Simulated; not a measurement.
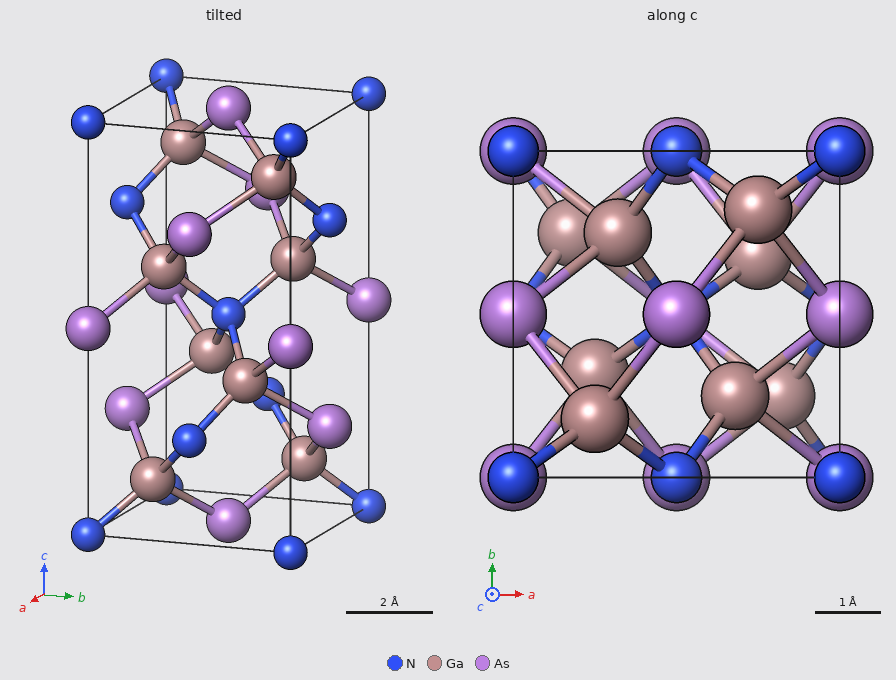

We look at a ball-and-stick model of the crystal slightly off an axis and along the c axis. Atoms at the boundary of the conventional unit cell (the box) are drawn once for each face, edge or corner they touch.

Ga$_{2}$AsN, space group I-42d (No. 122), a = 5.099 Å, b = 5.099 Å, c = 9.954 Å, α = 90.00°, β = 90.00°, γ = 90.00°. The initial geometry was a structure type filled with these elements by a generator (whether the compound takes this form wasn't checked). Earlier steps of the study, as a rule a relaxation of our own, may have changed the cell and positions, so they can lie some per cent off the listed ones. It was the input of a calculation with the program.

This one geometry was computed with an electronic-structure code (DFT, plane waves, PAW) at five levels of theory: PBE0, PBE, HSE06, PBE with spin-orbit coupling and r2SCAN. It was relaxed beforehand with r2SCAN.

### Which level gives the highest pressure at this volume, and what does that say about its equilibrium volume?

Highest: PBE (3.9 GPa) and PBE with spin-orbit coupling (3.9 GPa), which points to the largest equilibrium volume. Lowest, with the smallest volume: PBE0 (0.0 GPa), HSE06 (0.2 GPa) and r2SCAN (0.0 GPa). Levels within 0.5 GPa of each other can't be told apart.

### How does the band gap change with the level of theory?

PBE with spin-orbit coupling: a gap of 0.60 eV, direct; PBE: a gap of 0.62 eV, direct; r2SCAN: a gap of 1.00 eV, direct; HSE06: a gap of 1.53 eV, direct; PBE0: a gap of 2.16 eV, direct.

### Collect the results in a table.

| level | cutoff (eV) | k-mesh of the run's cell | gap (eV) | pressure (GPa) |
| --- | --- | --- | --- | --- |
| PBE0 | 420 | 4×4×4 | 2.16 | 0.0 |
| PBE | 420 | 8×8×8 | 0.62 | 3.9 |
| HSE06 | 420 | 4×4×4 | 1.53 | 0.2 |
| PBE with spin-orbit coupling | 420 | 8×8×8 | 0.60 | 3.9 |
| r2SCAN | 500 | 8×8×8 | 1.00 | 0.0 |

Gaps are taken on the k-mesh, the band path or extra points of each run.

Timing: 5 timed runs behind this (inputs of 8 atoms) took 15 s to 2.3 min of wall time each (median 1.7 min), on 4 threads of Arm Neoverse V2. For example: PBE band structure, 15 s; r2SCAN single point, 21 s; HSE06 single point, 2.1 min; PBE0 single point, 2.3 min. Launch command: `dft run input.yaml --threads 4 --pin off --max-ram 6451MiB --backend cpu --events-out ev --progress --plain --runs-dir out`. The times give a sense of scale, and aren't a controlled comparison. The hosts were shared, so the times are rough. The program was a development build.
